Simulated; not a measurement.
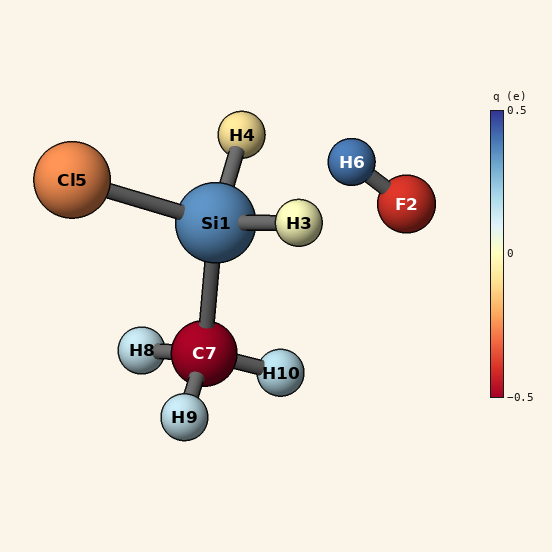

Atoms are coloured by their Mulliken charges. The geometry was computed by an optimisation with PBE0-D4/def2-TZVP. Level of theory: RKS PBE0-D4/def2-TZVP.

> Which atom carries the highest charge (most positive or least negative)?

H6 (0.38 e).

> And the lowest?

C7 (−0.49 e).

Give the Mulliken charges atom by atom.

| atom | value (e) |
| --- | --- |
| Si1 | 0.35 |
| F2 | −0.39 |
| H3 | 0.00 |
| H4 | −0.08 |
| Cl5 | −0.25 |
| H6 | 0.38 |
| C7 | −0.49 |
| H8 | 0.15 |
| H9 | 0.15 |
| H10 | 0.17 |

Mulliken values depend strongly on the basis set and can even reverse the polarity of a bond.

The PBE0-D4/def2-TZVP run behind this (10 atoms in its input) needed 2.9 min of wall time on 3 threads of Intel Xeon at 2.3 GHz. The host was shared with other jobs. The program was a development build.
